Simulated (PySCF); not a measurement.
Run report: C2H5OPSi, spin–spin coupling calculation

C2H5OPSi, SMILES O=C=PC[SiH3], computed with PBE0/Sadlej pVTZ indirect spin-spin coupling, non-relativistic, gas phase (PySCF 2.14.0).

The geometry comes from this level: GFN2-xTB. It belongs to a series of runs on one base structure; here: PBE0/Sadlej pVTZ; grid level 4. Figures and captions count atoms from 1; the log counts them from 0 in places.

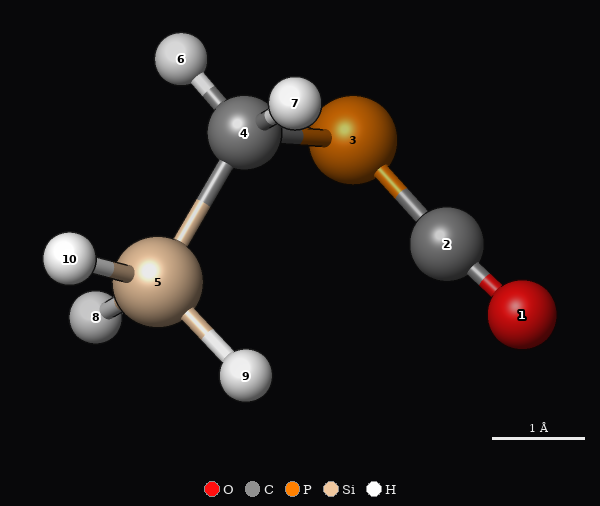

Figure 1. The structure (ball-and-stick view, seen at a tilt; atoms are numbered from 1 in the order of the input). Bond lengths as drawn: C–H 1.09 Å, C–O 1.16 Å, C–P 1.64 to 1.88 Å, C–Si 1.91 Å and H–Si 1.46 Å.

## Input
```
{"job": {"kind": "j", "xc": "PBE0", "basis": "Sadlej pVTZ", "grid": 4}, "charge": 0, "multiplicity": 1}
O      2.944360    -0.432182     0.732498
C      2.182655     0.163072     0.083965
P      1.288401     1.076107    -0.943075
C     -0.370803     0.930782    -0.078208
Si    -1.054817    -0.853020    -0.036022
H     -1.033597     1.583666    -0.647751
H     -0.277318     1.358066     0.919571
H     -1.108126    -1.369111    -1.402497
H     -0.167956    -1.666649     0.795964
H     -2.393917    -0.786078     0.553027
```

The first line tells a small driver script what to run in PySCF; the rest is the geometry in Å.

Command:
```bash
OMP_NUM_THREADS=1 python <driver script> task.json out
```

## The program's output
```
coarse grid: 9608 points
cycle   1  E = -784.7842802445  dE =  5.067e-01  |g| = 6.030e-01  |ddm| = 1.026e+01
cycle   2  E = -784.4705582971  dE =  3.137e-01  |g| = 1.405e+00  |ddm| = 2.176e+00
cycle   3  E = -784.8493182773  dE = -3.788e-01  |g| = 1.576e-01  |ddm| = 1.363e+00
cycle   4  E = -784.8537047324  dE = -4.386e-03  |g| = 9.589e-02  |ddm| = 4.336e-01
cycle   5  E = -784.8564572803  dE = -2.753e-03  |g| = 1.890e-02  |ddm| = 1.888e-01
cycle   6  E = -784.8565613119  dE = -1.040e-04  |g| = 5.995e-03  |ddm| = 5.373e-02
cycle   7  E = -784.8565721182  dE = -1.081e-05  |g| = 1.708e-03  |ddm| = 1.252e-02
cycle   8  E = -784.8565730153  dE = -8.971e-07  |g| = 1.953e-04  |ddm| = 3.777e-03
final grid: 222008 points
cycle   9  E = -784.8671080908  dE = -7.280e-06  |g| = 9.954e-03  |ddm| = 1.299e-01
cycle  10  E = -784.8670518960  dE =  5.619e-05  |g| = 1.957e-02  |ddm| = 4.215e-02
cycle  11  E = -784.8671264576  dE = -7.456e-05  |g| = 2.487e-03  |ddm| = 2.099e-02
cycle  12  E = -784.8671279848  dE = -1.527e-06  |g| = 4.433e-04  |ddm| = 4.520e-03
cycle  13  E = -784.8671280414  dE = -5.660e-08  |g| = 1.676e-04  |ddm| = 1.177e-03
cycle  14  E = -784.8671280498  dE = -8.376e-09  |g| = 6.100e-05  |ddm| = 4.594e-04
cycle  15  E = -784.8671280509  dE = -1.140e-09  |g| = 8.117e-06  |ddm| = 1.360e-04
cycle  16  E = -784.8671280510  dE = -2.660e-11  |g| = 1.593e-06  |ddm| = 3.162e-05
```

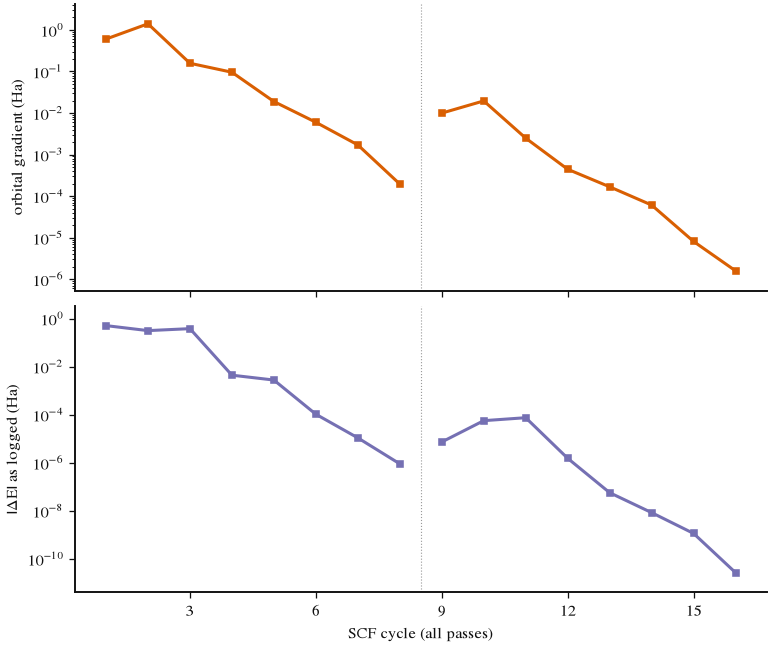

Figure 2. Convergence of the self-consistent field: orbital gradient and size of the energy change against the SCF cycle. The dotted line marks the change from a coarse to the final integration grid. The first 8 cycles use a coarse grid, the final grid takes over at cycle 9, and the field converges after 16 cycles in all.

```
converged SCF energy = -784.8671280510

Indirect spin-spin couplings (Hz)
  i      j    bonds     total        FC       PSO       DSO        SD
  0 O    1 C    1     38.126    22.197    15.975    -0.046         -
  0 O    2 P    2     15.620    21.934     6.877     0.121   -13.312
  0 O    3 C    3     -2.425    -1.003    -1.453     0.031         -
  0 O    4 Si   4      0.310     0.310    -0.093    -0.010     0.103
  0 O    5 H    4     -1.006    -0.507    -0.726     0.227         -
  0 O    7 H    5      0.175     0.006     0.079     0.089         -
  0 O    8 H    5     -0.330    -0.259     0.016    -0.087         -
  1 C    2 P    1   -108.099  -101.277   -15.595     0.280     8.492
  1 C    3 C    2      2.058     1.232     0.769     0.057         -
  1 C    4 Si   3     -3.363    -3.269    -0.002    -0.031    -0.061
  1 C    5 H    3     13.229    12.990     0.623    -0.384         -
  1 C    6 H    3      3.200     3.204    -0.231     0.226         -
  1 C    7 H    4     -0.256    -0.198    -0.060     0.003         -
  1 C    9 H    4      0.200     0.392     0.028    -0.219         -
  2 P    3 C    1    -52.834   -62.237     3.201     0.204     5.998
  2 P    4 Si   2      9.600     7.664     0.958     0.007     0.971
  2 P    5 H    2     33.953    32.451     0.984    -0.072     0.589
  2 P    6 H    2     -7.868    -8.388     0.915    -0.156    -0.239
  2 P    7 H    3      3.665     3.927     0.023     0.039    -0.324
  2 P    8 H    3      0.942     1.294     0.024    -0.105    -0.270
  2 P    9 H    3      6.908     7.368     0.034    -0.529     0.034
  3 C    4 Si   1    -39.672   -39.533     1.333    -0.086    -1.385
  3 C    5 H    1    119.110   117.513     0.699     0.899         -
  3 C    6 H    1    120.481   118.921     0.651     0.909         -
  3 C    7 H    2      1.829     1.961     0.017    -0.148         -
  3 C    8 H    2      2.474     2.620    -0.018    -0.128         -
  3 C    9 H    2      4.869     4.964     0.040    -0.135         -
  4 Si   5 H    2      5.881     5.887     0.033     0.111    -0.150
  4 Si   6 H    2      4.250     4.235     0.036     0.115    -0.136
  4 Si   7 H    1   -193.387  -194.343     0.885    -0.196     0.267
  4 Si   8 H    1   -190.038  -190.906     0.800    -0.212     0.280
  4 Si   9 H    1   -174.996  -175.928     0.818    -0.177     0.291
  5 H    6 H    2    -13.962   -14.205     2.079    -1.836         -
  5 H    7 H    3      0.780     0.888     0.258    -0.367         -
  5 H    8 H    3      7.028     8.255     1.030    -2.257         -
  5 H    9 H    3      1.201     1.228     0.200    -0.227         -
  6 H    7 H    3      6.762     7.982     1.048    -2.268         -
  6 H    8 H    3      1.577     1.627     0.164    -0.214         -
  6 H    9 H    3      0.429     0.517     0.240    -0.328         -
  7 H    8 H    2     -1.855    -0.361     0.605    -2.099         -
  7 H    9 H    2     -0.541     1.014     0.672    -2.227         -
  8 H    9 H    2     -0.422     1.088     0.625    -2.135         -
```

## Results in brief

```tsv
quantity	value
outcome	converged
total energy	−784.867128 hartree
HOMO	−6.56 eV
LUMO	−2.02 eV
dipole moment	1.97 D
hardware	1 CPU thread, shared host
wall time	31 s
peak memory	0.75 GiB
```

## Notes

Settings chosen away from the usual ones: PBE0/Sadlej pVTZ; grid level 4.

Hardware: one thread of Arm Neoverse V2. The machine was shared with other jobs.
